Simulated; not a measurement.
# Calculations on BH2SCl3

## 1. Relaxation

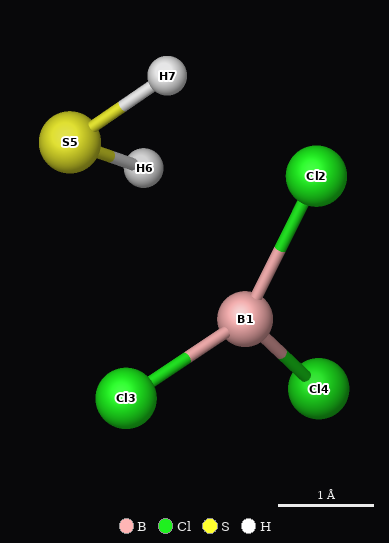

Starting structure of BH$_{2}$SCl$_{3}$. Style: ball-and-stick. Shown from a free direction.

The run was meant to prepare an end point of a later path (reaction) calculation, from a guessed geometry; whether the relaxed structure still is that end point isn't judged here.

Theory: RKS PBE-D4/def2-SVP.

Input
```yaml
crystal:
  periodic: [false, false, false]
  atoms:
    - { symbol: B, position_ang: [0.055662, 0.264681, -0.010359] }
    - { symbol: Cl, position_ang: [-0.044578, 0.566341, 1.790328] }
    - { symbol: Cl, position_ang: [1.592145, 0.460855, -0.822404] }
    - { symbol: Cl, position_ang: [-1.443338, 0.100418, -0.912538] }
    - { symbol: S, position_ang: [0.328823, -2.742954, 0.642284] }
    - { symbol: H, position_ang: [-0.967782, -2.890499, 0.26039] }
    - { symbol: H, position_ang: [-0.038732, -2.007742, 1.7557] }
basis:
  gaussian: { orbitals: def2-SVP }
hamiltonian:
  xc: pbe
  dispersion: d4
relax:
  f_tol: 0.03
  max_steps: 50
```

Command:
```bash
dft run input.yaml --threads 2 --pin off --max-ram 3072MiB --backend cpu --events-out ev --progress --plain --runs-dir out
```

### Predict the outcome.

The energy falls by 6.22 kJ/mol in 4 accepted moves (5 points after the start). The largest force component goes from 0.94 to 0.0066 eV/Å. The line search rejected the trial step at point 2 of the run, counted from 0. The largest move after the best rigid fit is that of H7, 0.29 Å. By element the largest moves are H 0.29 Å, Cl 0.18 Å, B 0.11 Å, S 0.11 Å. Near-neighbour distances that change, for instance: B1–Cl2 1.829 → 1.762 Å, S5–H7 1.384 → 1.360 Å. Cost: 10 s on 2 threads of Intel(R) Xeon(R) Platinum 8259CL CPU @ 2.50GHz (Skylake/Cascade Lake), with other jobs on the host, peak memory 0.15 GiB.

History of the run:

| step | E − E(0), kJ/mol | largest force component, eV/Å | note |
| --- | --- | --- | --- |
| 0 | 0.00 | 0.9407 |  |
| 1 | -3.73 | 0.7965 |  |
| 2 | -2.44 | 0.5451 | rejected |
| 3 | -5.74 | 0.3130 |  |
| 4 | -5.84 | 0.1327 |  |
| 5 | -6.22 | 0.0066 |  |

The structure at the end:

```xyz
7

B     0.0466    0.3772   -0.0100
Cl   -0.0581    0.7312    1.7132
Cl    1.5852    0.4931   -0.8361
Cl   -1.4321    0.1001   -0.9228
S     0.3227   -2.8528    0.6644
H    -0.9712   -2.8220    0.2444
H    -0.0108   -2.2756    1.8503
```

After the run, drawn alike:

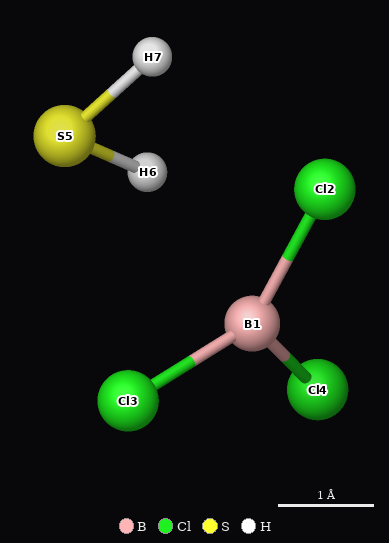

Limits of the set-up: the start holds two separate molecules, 2.6 Å apart at their closest, whose relative position is a soft coordinate.

## 2. Relaxation

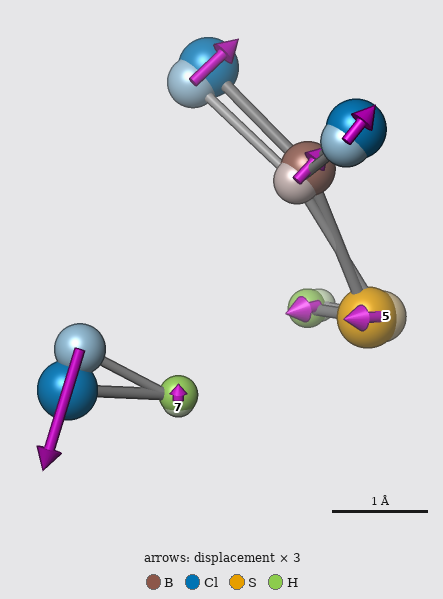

This is a relaxation of BH2SCl3. The starting structure is drawn faded, the final one solid; purple arrows show the displacements, magnified 3 times. The two geometries are superimposed by the best rigid fit.

A ball-and-stick model, seen from a free direction.

The run was meant to prepare an end point of a later path (reaction) calculation, from a guessed geometry; whether the relaxed structure still is that end point isn't judged here.

Theory: RKS PBE-D4/def2-SVP. Settings: no spin polarisation; force threshold 0.03 eV/Å; at most 50 steps.

Question: Which element moves most?

Answer: Chlorine: up to 0.45 Å, against 0.18 Å for boron.

Question: Describe the change and its energy.

Answer: After 9 geometry steps the energy has fallen by 0.102 eV. Largest force component: 0.81 eV/Å at the start, 0.018 eV/Å at the end. The largest move after the best rigid fit is that of a Cl atom, 0.45 Å. By element the largest moves are Cl 0.45 Å, B 0.18 Å, S 0.16 Å, H 0.15 Å. Some distances before and after: B–S 1.866 → 1.819 Å, Cl–H 1.338 → 1.309 Å.

Limits of the set-up: the start holds two separate molecules, 2.6 Å apart at their closest, whose relative position is a soft coordinate.

## 3. Path

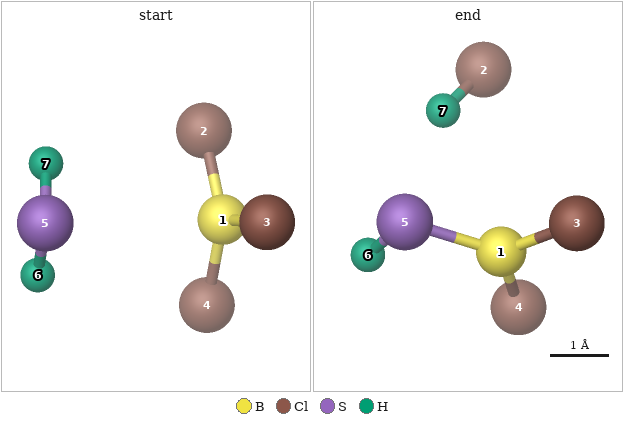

The two relaxed end points of a path for BH2SCl3, made up at the start of BCl$_{3}$ and H2S. Style: ball-and-stick. Shown face on.

Level of theory: RKS PBE-D4/def2-SVP.

Set-up: 5 movable images; climbing image; force threshold 0.05 eV/Å; iteration limit 60.

Start:
```xyz
7

B     0.0467    0.3777   -0.0083
Cl   -0.0576    0.7294    1.7154
Cl    1.5851    0.4945   -0.8346
Cl   -1.4323    0.1021   -0.9211
S     0.3225   -2.8533    0.6616
H    -0.9715   -2.8217    0.2420
H    -0.0107   -2.2776    1.8485
```

End:
```xyz
7

B     0.1133   -0.6486   -0.6147
Cl   -0.1628    0.0427    2.8964
Cl    1.5742    0.2917   -0.8514
Cl   -1.4539   -0.0140   -1.0846
S     0.3110   -2.3051    0.1097
H    -1.0140   -2.6252    0.1069
H     0.1144   -0.9902    2.1411
```

> Predict the minimum-energy path and its barrier.

The highest point, image 3, lies 62.0 kJ/mol above the start and 55.1 kJ/mol above the end; the end is at +6.9 kJ/mol relative to the start. Breaking: B1–Cl2 (1.76 → 2.20 at the top → 3.59 Å), S5–H7 (1.36 → 1.71 at the top → 2.43 Å). Forming: B1–S5 (3.31 → 1.97 at the top → 1.82 Å), Cl2–H7 (3.01 → 1.52 at the top → 1.31 Å). The band converged in 17 iterations. The largest component of the band force went from 6.2 to 0.044 eV/Å. The climbing image converged on the top of the path. Its vibrational analysis gives one imaginary mode (526i cm⁻¹), as a transition state must have.

Energies of the converged images:

| image | path (Å) | E (kJ/mol) |
| --- | --- | --- |
| 0 | 0.00 | 0.0 |
| 1 | 0.64 | 2.5 |
| 2 | 1.28 | 17.4 |
| 3 | 1.92 | 62.0 |
| 4 | 2.37 | 34.0 |
| 5 | 2.81 | 11.0 |
| 6 | 3.25 | 6.9 |

The geometry at the top of the path:

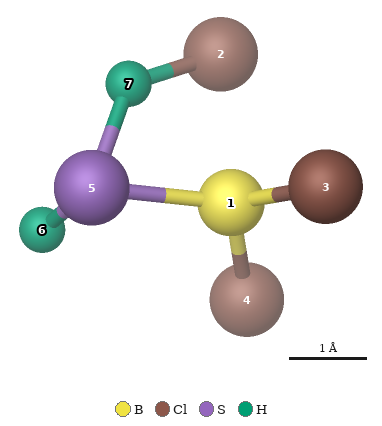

Limits of the set-up: the start holds two separate molecules, 3.0 Å apart at their closest, whose relative position is a soft coordinate.

Cost: 2.7 min on 2 threads of Intel(R) Xeon(R) Platinum 8259CL CPU @ 2.50GHz (Skylake/Cascade Lake), on a shared host, peak memory 0.16 GiB.
